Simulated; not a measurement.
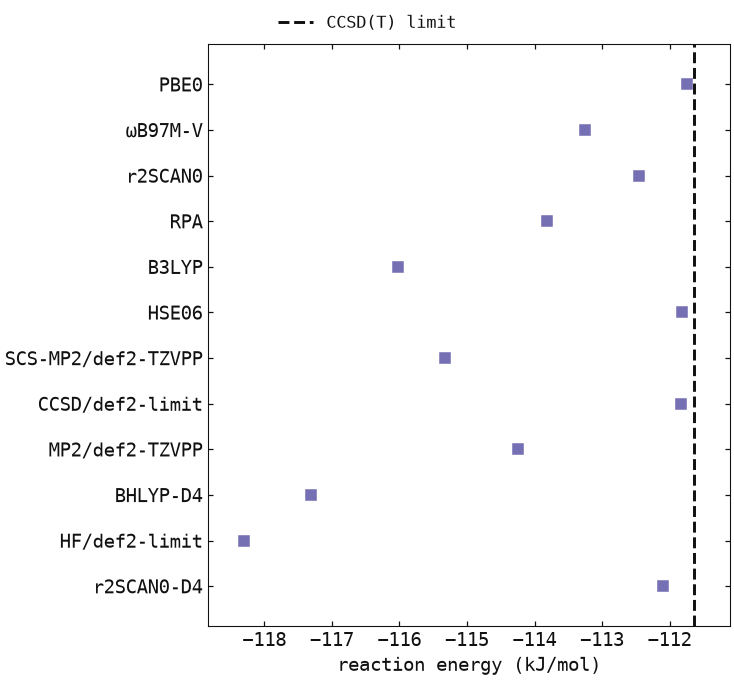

Electronic reaction energy of CH₆B₃F (BCB(B)F) + AlNH₄ ([NH2][AlH2]) → AlBNH₅ (B[NH][AlH2]) + CH₅B₂F (BB(C)F) (SMILES in brackets) at several levels (functionals in def2-TZVPP unless a basis is named), isolated molecules at PBE0-D4 triple-zeta geometries, minima by their frequencies, no zero-point or thermal terms. The line is frozen-core CCSD(T) at the basis limit (MP2 extrapolated from triple and quadruple zeta, plus CCSD(T) less MP2 in a smaller set). RPA holds a correlation term that converges slowly with the basis, so part of the distance to the limit is basis error. No dispersion term is added to PBE0, r2SCAN0, B3LYP and HSE06. The distance of SCS-MP2/def2-TZVPP and MP2/def2-TZVPP to the limit includes basis error.

### What do zero-point energy and temperature add?

Zero-point change 2.9 kJ/mol; at 298.15 K and 1 bar the CCSD(T) limit plus thermal terms gives an enthalpy of reaction of −109.3 and a free energy of −111.7 kJ/mol (harmonic PBE0-D4 modes, ideal gas).

### What range do the values span, the line included?

From −118.3 kJ/mol (HF/def2-limit) to −111.6 kJ/mol (CCSD(T) limit).

Known limits of this run: one conformer of each flexible molecule.
